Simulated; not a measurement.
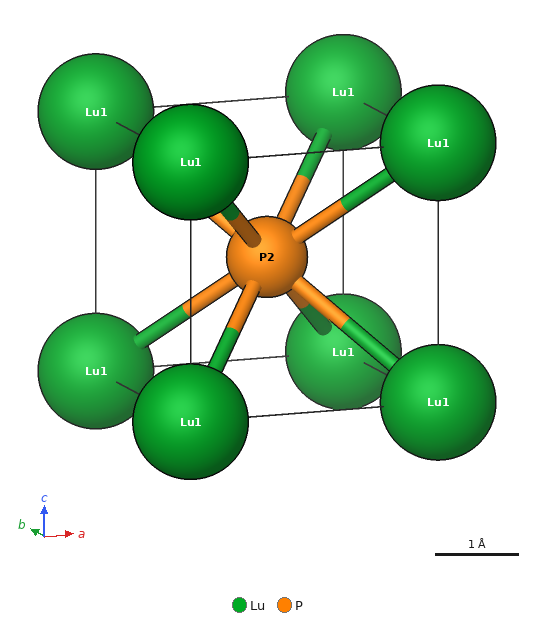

Fig. 1: The structure (ball-and-stick view of the cell of the calculation, seen slightly off an axis; atoms are numbered from 1 in the order of the input). Near neighbours in the crystal (not all of them lie inside the picture): Lu has 8 P at 2.77 Å; P has 8 Lu at 2.77 Å.

# LuP: single-point calculation

- system: LuP (Pm-3m, 2 atoms in the cell)
- method: DFT, PBEsol, plane waves, PAW, no spin polarisation

Figures and captions count atoms from 1; the log counts them from 0 in places.

### The program's output
```
Lu: projections on atomic orbitals take those of the free atom [Kr 4d10] 4f14 5s2 5p6 5d1 6s2, of charge +0.00 (hamiltonian.pseudopotentials.projection_atoms); the dataset's partial waves leave at most 5.1e-5 of an orbital's norm unspanned inside its sphere
Engine: dft, aarch64-unknown-linux-gnu
Pseudopotentials: kind: paw
Pseudopotential: Lu, paw, valence charge 25, recommended cutoff 420 eV (normal), Lu.paw
Pseudopotential: P, paw, valence charge 5, recommended cutoff 420 eV (normal), P.paw
Functional definition: PBEsol
  exchange = pbesol_x
  correlation = pbesol_c
Crystal: 2 atoms, lattice volume = 32.804 Å³
Basis set: ecut = 420 eV, 619 PW (Γ), exchange–correlation on 48×48×48 points (8 copies of the dense FFT grid, shifted against one another)
Bands: 19, of which v1, the nominal top of the filled ones, is band 15 counted from 1 (14 counted from 0)
Symmetry: 48 space group operations
Space group: Pm-3m (ITA 221), of the structure as read, at distance tolerance 3.2e-5 Å
k-points: 84 of 1728
Non-local potential: Lu, projectors of the file, l = 0: 3, l = 1: 2, l = 2: 2, l = 3: 3
Non-local potential: P, projectors of the file, l = 0: 2, l = 1: 2, l = 2: 2
PAW form: soft (Blöchl's): semilocal exchange-correlation on the pseudo side does not see the compensation charge
PAW frozen core: Lu, regenerated for the run's functional, and the local potential with it (the file was generated under x = pbe(κ = 0.804, μ = 0.2195149727645171), c = pbe(β = 0.06672455060314922))
PAW frozen core: P, regenerated for the run's functional, and the local potential with it (the file was generated under x = pbe(κ = 0.804, μ = 0.2195149727645171), c = pbe(β = 0.06672455060314922))
PAW one-centre angular grid: Lu, 590 points (default); XC on 64 Gauss nodes
PAW one-centre angular grid: P, 110 points (default); XC on 64 Gauss nodes
Initial density: superposition of atomic densities (chi_scale 0.1, normalization cell, long waves kept (reshape's long-wave potential 0.00 eV rms))
Initial wavefunctions: pseudopotential atomic-orbital guess
Functional: x = pbesol(κ = 0.804, μ = 0.12345679012345678), c = pbesol(β = 0.046)
SCF iter   1: F=—  HF=-15353.414380 eV  |F-HF|=—  |Δ(HF+E_count)|=         —  Δρ=2.37e-2  dr2=8.91e-2  ethr=3.10e-3  ⟨swp⟩=5.2  Hψ=9137  notcnv=0
preconditioner: auto → none  [metal: Δε(μ)=0.044 eV  Ē_g=12.941 eV  σ=0.100 eV  W_gap=0.11  n_scr=6 (ndim 8)  ℏωp=34.3 eV  f_vac=0.000  D(μ)=0.95/eV (n_scr^D=6)  sad-step TF]
SCF iter   2: F=—  HF=-15353.399811 eV  |F-HF|=—  |Δ(HF+E_count)|=   1.46e-2  Δρ=1.44e-2  dr2=3.70e-2  ethr=2.97e-4  ⟨swp⟩=2.1  Hψ=3781  notcnv=0
SCF iter   3: F=—  HF=-15353.405121 eV  |F-HF|=—  |Δ(HF+E_count)|=   5.31e-3  Δρ=7.22e-3  dr2=1.10e-2  ethr=1.23e-4  ⟨swp⟩=3.2  Hψ=3928  notcnv=0
SCF iter   4: F=—  HF=-15353.392439 eV  |F-HF|=—  |Δ(HF+E_count)|=   1.27e-2  Δρ=1.36e-3  dr2=2.32e-4  ethr=3.65e-5  ⟨swp⟩=3.1  Hψ=4670  notcnv=0
SCF iter   5: F=—  HF=-15353.392372 eV  |F-HF|=—  |Δ(HF+E_count)|=   6.73e-5  Δρ=3.59e-4  dr2=8.20e-6  ethr=7.72e-7  ⟨swp⟩=3.3  Hψ=3681  notcnv=0
SCF iter   6: F=—  HF=-15353.392369 eV  |F-HF|=—  |Δ(HF+E_count)|=   2.84e-6  Δρ=6.88e-5  dr2=4.52e-7  ethr=2.73e-8  ⟨swp⟩=2.7  Hψ=3206  notcnv=0
SCF iter   7: F=-15353.392369 eV  HF=-15353.392369 eV  |F-HF|=3.75e-8  |Δ(HF+E_count)|=   1.68e-8  Δρ=1.61e-5  dr2=6.58e-8  ethr=3.33e-10  ⟨swp⟩=14.2  Hψ=18806  notcnv=0
SCF 1 converged in 7 iterations: F = -15353.392369 eV  dr2 = 6.58e-8
  Residual-converged pass: ⟨swp⟩=1.1  Hψ=1940  notcnv=0  max |occ|·‖R‖ = 7.1e-9 eV (tolerance 1.0e-8 eV)  dr2=6.58e-8  dr2_onsite=2.77e-8  max |Δocc| = 4.0e-11
  greatest PAW one-centre occupation: 0.998 electrons in one spin orbital (limit 2), on the Lu atom at site 0 (counted from 0), in its partial waves of l = 0
```

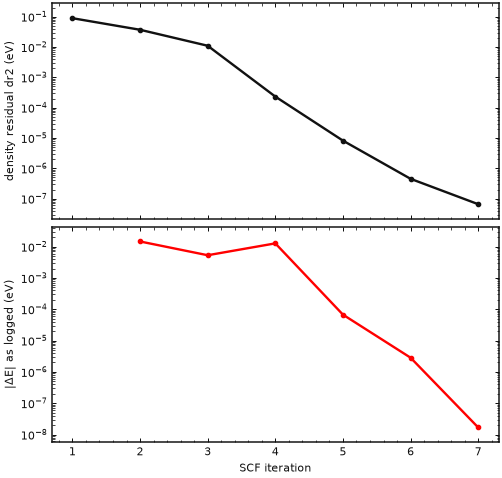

Fig. 2: Convergence of the self-consistent field: density residual dr2 and size of the energy change against the SCF iteration. The residual falls at every step.

```
SCF converged after 7 iterations
Free energy (F): -15353.392369 eV
Harris-Foulkes:  -15353.392369 eV  (|F-HF|=3.75e-8)
Internal energy: -15353.358974 eV  (E = F + TS)
E sigma→0 (E₀):  -15353.375672 eV
Entropy (-TS):   -0.033395 eV (-16.697 meV/atom)
Fermi energy:    17.363612 eV
--- Per-component energies (eV) ---
  E_band       = 147.304540
  E_kinetic    = 501.497894
  E_local      = -6574.880765  (includes V_loc(G=0)·N_el)
  E_nonlocal   = 615.296636
  E_hartree    = 2795.374056
  E_xc         = -283.129502
  E_vxc        = -325.638164  (∫ρ·V_xc dr)
  E_paw        = -7809.907973  (= ΣΔE_a)
  E_vpaw       = 340.302450  (= ΣTr[D̂ρ^β])
  E_aug_tail   = 0.000040  (compensation charges beyond the density's cutoff)
  E_ewald      = -4598.847624
  E_core_change = 1.238264  (= ΣΔE_core)
  E_smearing   = -0.033395  (= −TS)
  E_closure    = -0.000000  (closes the sum)
  Σ components = -15353.392369   (vs F -15353.392369, Δ=0.00e0)
--- Forces (eV/Å), atoms counted from 1 ---
  atom   1  Lu    -0.00000000     0.00000000    -0.00000000
  atom   2  P      0.00000000    -0.00000000     0.00000000
  max |Σ_I F_I| component: 3.45e-30 eV/Å
--- Stress (GPa, compression-positive) ---
       17.672010       0.000000       0.000000
        0.000000      17.672010       0.000000
        0.000000       0.000000      17.672010
  P = ⅓ Tr σ = 17.6720 GPa (176.720 kbar)
--- Band table (eV; the first three rows and the last of 84) ---
  k-point 0: bands = ["-38.3992", "-8.9442", "-8.9442", "-8.9442", "4.4687", "12.7287", "12.7287", "12.7287", "12.7622", "12.7622", "12.7622", "12.8242", "15.9567", "15.9567", "17.9504", "17.9504", "17.9504", "22.6617", "22.6617"]
  k-point 1: bands = ["-38.3973", "-8.9918", "-8.9398", "-8.9398", "4.5905", "12.7165", "12.7332", "12.7332", "12.7564", "12.7646", "12.7646", "12.8223", "15.5638", "16.0376", "17.8112", "17.8112", "18.0991", "22.7164", "22.7995"]
  k-point 2: bands = ["-38.3918", "-9.1194", "-8.9280", "-8.9280", "4.9420", "12.6770", "12.7413", "12.7445", "12.7445", "12.7730", "12.7730", "12.8170", "14.5443", "16.2717", "17.4581", "17.4581", "18.7193", "22.8722", "23.1793"]
  k-point 83: bands = ["-38.3125", "-9.3795", "-9.3795", "-9.3795", "9.2406", "11.9492", "11.9492", "11.9492", "12.7608", "12.7608", "12.7608", "12.8327", "12.8327", "12.8327", "13.0487", "21.8577", "21.8577", "21.8577", "25.9208"]
--- Löwdin populations: 2 sites ---
  site symbol       q [e]
     0     Lu     24.8985
     1      P      5.0298
  spilling = 0.002389 (of n_electrons = 30.000000)
```

### File populations.tsv
```
# site	symbol	l	j	q
# orbitals = lowdin
# n_electrons = 30.000000
# spilling = 0.002389
# projection_atom_Lu: [Kr 4d10] 4f14 5s2 5p6 5d1 6s2
0	Lu	0_5S	-	1.971277
0	Lu	0_6S	-	0.475258
0	Lu	1_5P	-	5.969918
0	Lu	2_5D	-	2.505170
0	Lu	3_4F	-	13.976873
1	P	0_3S	-	1.343899
1	P	1_3P	-	3.685933
```

### File rho_z.tsv
```
# z_ang	rho[e/angstrom^3]
# format = dft-planar-average/11
# lattice	3.201165967	0.000000000	0.000000000
# lattice	0.000000000	3.201165967	0.000000000
# lattice	0.000000000	0.000000000	3.201165967
# sites	2
# site	71	0.000000000	0.000000000	0.000000000
# site	15	1.600582983	1.600582983	1.600582983
0.000000	2.784689e0
0.133382	2.544927e0
0.266764	1.966507e0
0.400146	1.333739e0
0.533528	8.478658e-1
0.666910	5.563913e-1
0.800291	4.168791e-1
0.933673	3.667133e-1
1.067055	3.539852e-1
1.200437	3.487278e-1
1.333819	3.423778e-1
1.467201	3.366655e-1
1.600583	3.344094e-1
1.733965	3.366655e-1
1.867347	3.423778e-1
2.000729	3.487278e-1
2.134111	3.539852e-1
2.267493	3.667133e-1
2.400874	4.168791e-1
2.534256	5.563913e-1
2.667638	8.478658e-1
2.801020	1.333739e0
2.934402	1.966507e0
3.067784	2.544927e0
```

### File v_z.tsv
```
# z_ang	v_es[eV]	v_tot[eV]
# format = dft-planar-average/11
# xc	pbesol
# density_cutoff_ev	1680
# datasets	Lu=:simpson_from_first_knot:soft:shift=-1045822	P=:simpson_from_first_knot:soft:shift=-560312
# lattice	3.201165967	0.000000000	0.000000000
# lattice	0.000000000	3.201165967	0.000000000
# lattice	0.000000000	0.000000000	3.201165967
# sites	2
# site	71	0.000000000	0.000000000	0.000000000
# site	15	1.600582983	1.600582983	1.600582983
0.000000	2.097874e-1	-1.311558e1
0.133382	7.507755e-1	-1.248316e1
0.266764	2.266031e0	-1.072829e1
0.400146	4.465074e0	-8.184488e0
0.533528	6.936963e0	-5.307936e0
0.666910	9.243249e0	-2.611096e0
0.800291	1.083269e1	-7.036084e-1
0.933673	1.118646e1	-1.435097e-1
1.067055	1.034196e1	-9.219705e-1
1.200437	8.935110e0	-2.421126e0
1.333819	7.616142e0	-3.937993e0
1.467201	6.736931e0	-4.984420e0
1.600583	6.436365e0	-5.341893e0
1.733965	6.736931e0	-4.984420e0
1.867347	7.616142e0	-3.937993e0
2.000729	8.935110e0	-2.421126e0
2.134111	1.034196e1	-9.219705e-1
2.267493	1.118646e1	-1.435097e-1
2.400874	1.083269e1	-7.036084e-1
2.534256	9.243249e0	-2.611096e0
2.667638	6.936963e0	-5.307936e0
2.801020	4.465074e0	-8.184488e0
2.934402	2.266031e0	-1.072829e1
3.067784	7.507755e-1	-1.248316e1
```

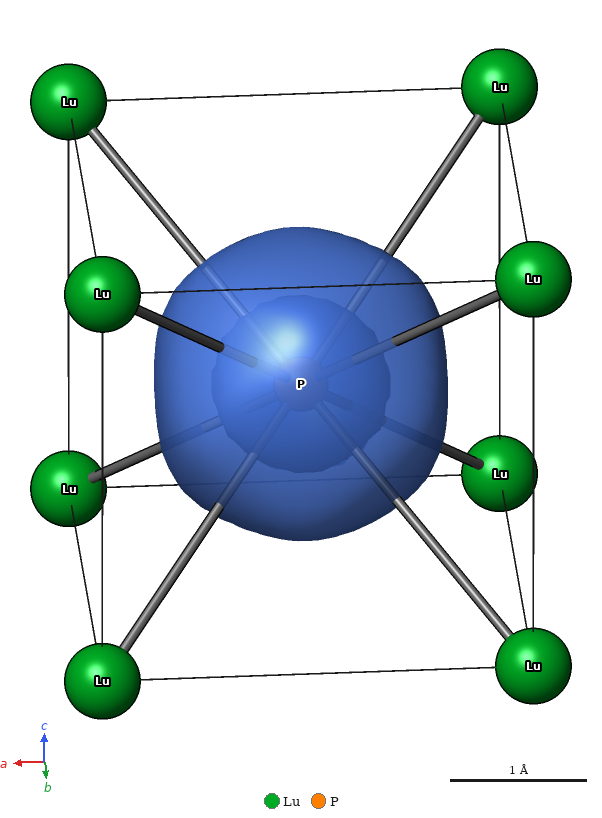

Fig. 3: Isosurface of the ELF at 0.7 (blue), seen at an oblique angle. Core shells and regions of very low density are left out. Sticks mark near contacts. The outline is the cell set on symmetry axes. Values along the shortest contacts: Lu–P (2.77 Å): the ELF is about 0.30 at the midpoint; no shared pair; the contact is polar. In a PAW calculation such maps are meaningful between the atoms, not at the nuclei.

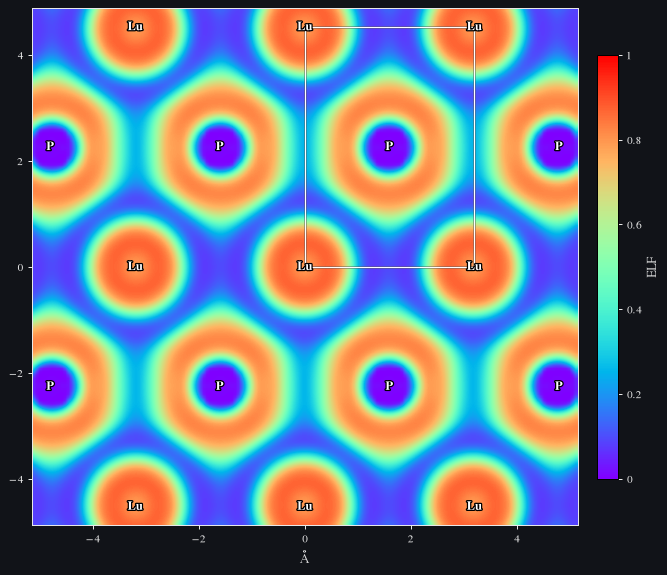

Fig. 4: Electron localisation function on the (011̄) plane of the conventional cell. The section cuts through Lu and P sites. Lu–P (2.77 Å): the ELF is about 0.30 at the midpoint (a polar contact without a shared pair, in a metal). The strong features right at Lu lie inside the PAW spheres (semicore, d or f shells) and say nothing about bonding.

This output came from the following input.

### Input
```yaml
crystal:
  lattice:
    - [3.2011659666, 0.0, 0.0]
    - [0.0, 3.2011659666, 0.0]
    - [0.0, 0.0, 3.2011659666]
  atoms:
    - { symbol: Lu, position: [0.0, 0.0, 0.0] }
    - { symbol: P, position: [0.5, 0.5, 0.5] }
kpoints:
  mp_grid: { grid: [12, 12, 12] }
scf:
  occupations: { method: fermi_dirac, width: 0.1 }
  mixing: { algorithm: msr1, beta: 0.5 }
  initial_density: { chi_scale: 0.1 }
hamiltonian:
  xc: pbesol
  pseudopotentials: { kind: paw }
output:
  forces: true
  stress: true
  eigenvalues: true
  populations: true
  write_density: true
  write_potential: true
  elf: true
  volumetric_format: npy
```

Launched with:
```bash
dft run input.yaml --threads 1 --pin off --max-ram 2048MiB --backend cpu --events-out ev --progress --plain --runs-dir out
```

### Key numbers

- outcome: converged
- space group (tolerance 0.01 Å): Pm-3m (221)
- electrons treated: 30
- free energy: −15353.3924 eV
- Fermi energy: 17.364 eV
- pressure: 17.67 GPa
- largest force (length of the vector): under 0.001 eV/Å
- hardware: 1 thread of Arm Neoverse V1, 24 GiB of memory available, shared host
- wall time: 5.5 s
- peak memory: 0.32 GiB

Settings chosen away from the usual ones: scf.mixing.algorithm = "msr1", scf.mixing.beta = 0.5, hamiltonian.xc = "pbesol", scf.initial_density.chi_scale = 0.1. The cell is under a pressure of 17.7 GPa at this level, so it is not at its equilibrium volume.
